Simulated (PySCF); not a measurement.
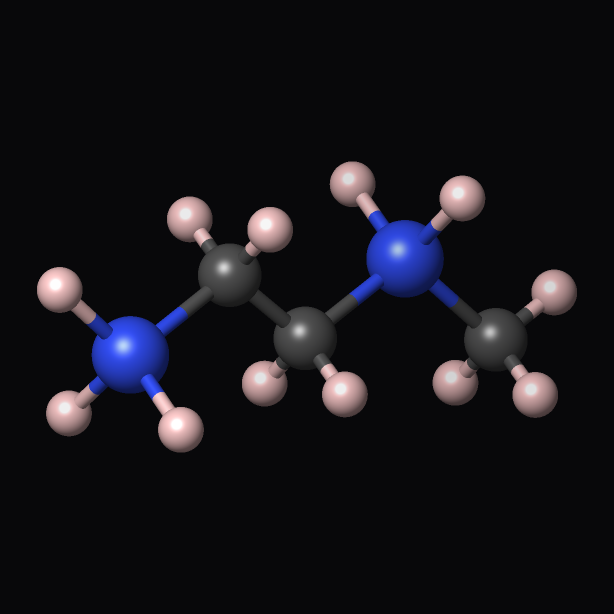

A ball-and-stick model of a molecule. Colours: carbon dark grey, silicon blue, hydrogen pink.

The computed structure is the end point of a PBE0-D3(BJ)/def2-SVP optimisation. No frequency run is at hand to confirm it as a minimum.

Describe the molecule.

Formula C3H12Si2. SMILES: `C[SiH2]CC[SiH3]`. It has no ring. Among its groups: Si–H bond. Coordination: 3 C tetrahedral; 2 Si tetrahedral.

The PBE0-D3(BJ)/def2-SVP geometry optimisation behind this (17 atoms in its input) took 57 s on one thread (processor not recorded).
